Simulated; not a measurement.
# Layer-resolved density of states of 1T-HfS₂ bilayer

The density of states of 1T-HfS₂ bilayer, projected onto the atoms of each layer (PBE-D3(BJ), 48 × 48 k-points in the plane). Symbols along the top name the layers, the dashed line is the valence edge. The brightest or darkest 1 % of values share one colour.

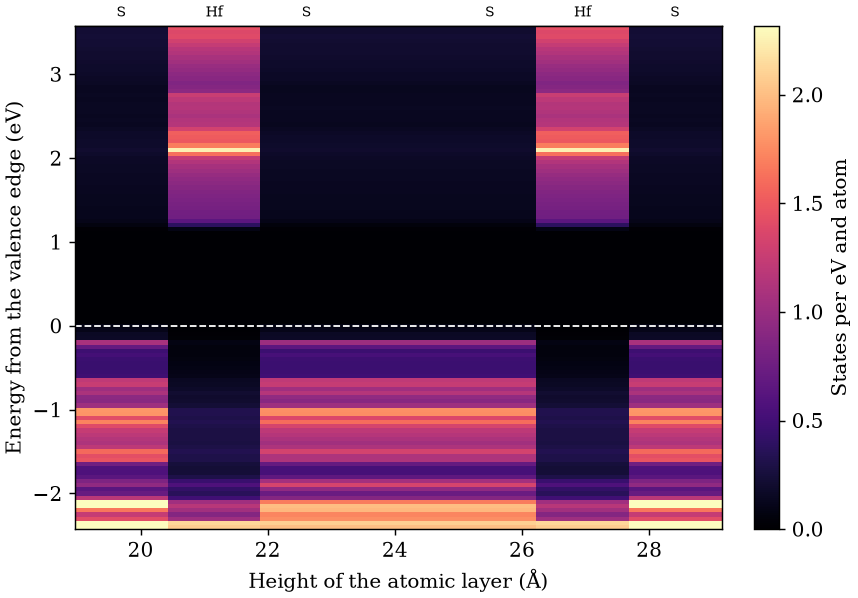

On this mesh of k-points the gap is 1.13 eV, and no layer has states in it. In the top 1 eV of the valence band the S layers at 19.7, 22.6, 25.5 and 28.4 Å have the most states per atom (0.62 per eV), in the lowest 1 eV of the conduction band the Hf layers at 21.2 and 27.0 Å (0.90). Spin–orbit coupling is left out.

Values given without a source come from calculations.

Run time: 2.3 min on 8 threads of Intel Xeon at 2.70GHz, shared host (SCF, bands and DOS, PBE-D3(BJ), HfS2, 6 atoms, k-mesh 48×48×1, cutoff 420 eV).
